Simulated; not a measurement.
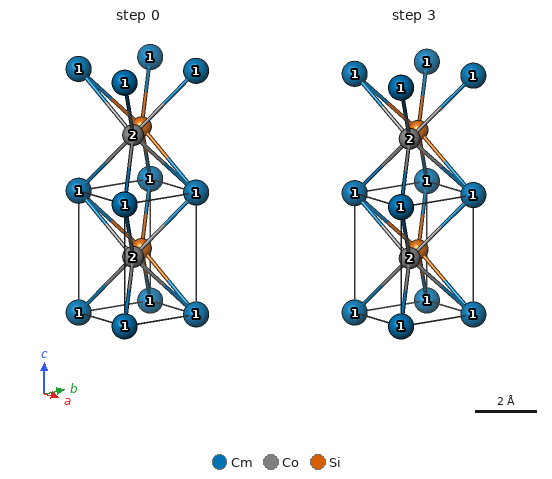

The structure of a crystal of CmCoSi (built on the BaPtSb type) (coarse preliminary run) before (left) and after (right) a relaxation, at one scale.

A ball-and-stick model of the cell of the calculation, repeated 1 × 1 × 2 with one cell outlined, seen slightly off an axis.

Case: volume 17.795 Å^3/atom.

Computed with DFT LDA, scalar-relativistic, plane waves, PAW. Set-up: plane-wave cutoff 420 eV; k-point mesh 6 × 6 × 4; occupations gaussian; smearing width 0.05 eV; collinear spin; cell relaxed at fixed volume; force threshold 0.04 eV/Å; at most 40 steps.

**What changed between the two?**

The atoms keep their places relative to the cell (all moves are under 0.005 Å). The drawn cell changes at constant volume: a = b 3.903 → 3.942 Å (+1.0 %), c 4.047 → 3.966 Å (−2.0 %). Near-neighbour distances that change, for instance: Co–Si 2.253 → 2.276 Å, Cm–Co 3.029 → 3.019 Å, Cm–Si 3.029 → 3.019 Å. The space group stays P-6m2 (No. 187). Over 2 accepted moves (3 points after the start) the energy falls by 2.9 meV per atom. All forces vanish by symmetry, so only the cell relaxes. Pressure: −4.51 GPa at the start and −5.23 GPa at the end. At 1 point the geometry stayed and the basis and grid were re-selected for the new cell (energy shift of 0.1 meV per atom at most each time). The run may lie on a higher electronic state than the lowest, so the end point isn't shown to be the ground-state structure.

Limits of the set-up: the k-point mesh is coarse for a cell with partly filled bands.

Timing: the LDA fixed-volume relaxation behind this (3 atoms in its input) took 18 s of wall time on 4 threads of Arm Neoverse N1, with a peak memory of 0.43 GiB. Launch command: `dft run input.yaml --threads 4 --pin off --max-ram 4096MiB --backend cpu --events-out ev --progress --plain --runs-dir out`. The host was shared, so the time is rough. The program was a development build.
